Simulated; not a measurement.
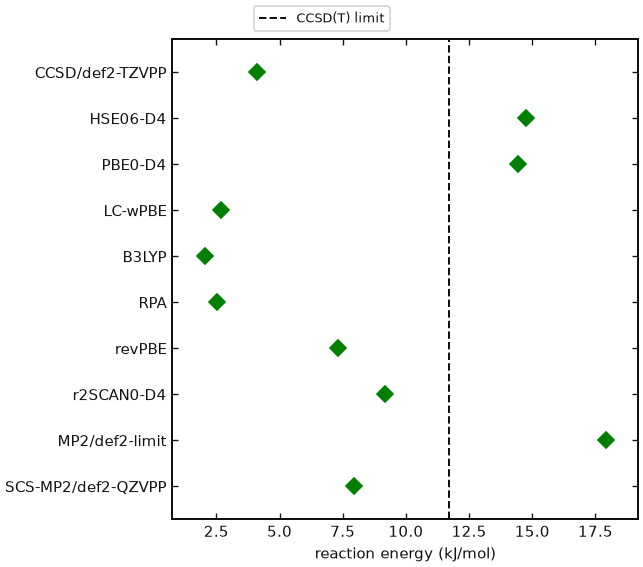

Electronic reaction energy of GeCl₃F ([F][Ge]([Cl])([Cl])[Cl]) + HF (F) → GeCl₂F₂ ([F][Ge]([F])([Cl])[Cl]) + HCl (Cl) (SMILES in brackets) at several levels (functionals in def2-TZVPP unless a basis is named), isolated molecules at PBE0-D4 triple-zeta geometries, minima by their frequencies, no zero-point or thermal terms. The line is frozen-core CCSD(T) at the basis limit (MP2 extrapolated from triple and quadruple zeta, plus CCSD(T) less MP2 in a smaller set). RPA holds a correlation term that converges slowly with the basis, so part of the distance to the limit is basis error. No dispersion term is added to LC-wPBE, B3LYP and revPBE. The distance of CCSD/def2-TZVPP and SCS-MP2/def2-QZVPP to the limit includes basis error. The limit lies 5.9 kJ/mol from CCSD(T)/def2-TZVPP, so the line itself is uncertain by a part of that.

What do zero-point energy and temperature add?

Answer. Zero-point change −4.3 kJ/mol; at 298.15 K and 1 bar the CCSD(T) limit plus thermal terms gives an enthalpy of reaction of 6.5 and a free energy of 5.0 kJ/mol (harmonic PBE0-D4 modes, ideal gas).

Give the values.

Answer.
| level | kJ/mol | less CCSD(T) limit |
| --- | --- | --- |
| CCSD/def2-TZVPP | 4.1 | −7.6 |
| HSE06-D4 | 14.7 | 3.0 |
| PBE0-D4 | 14.4 | 2.7 |
| LC-wPBE | 2.7 | −9.0 |
| B3LYP | 2.0 | −9.7 |
| RPA | 2.5 | −9.2 |
| revPBE | 7.3 | −4.4 |
| r2SCAN0-D4 | 9.2 | −2.5 |
| MP2/def2-limit | 17.9 | 6.2 |
| SCS-MP2/def2-QZVPP | 8.0 | −3.8 |
| CCSD(T) limit | 11.7 | 0.0 |

Caveats: no scalar relativity up to krypton; outer-core shells are correlated without core-valence functions, which makes the correlated values less sure.
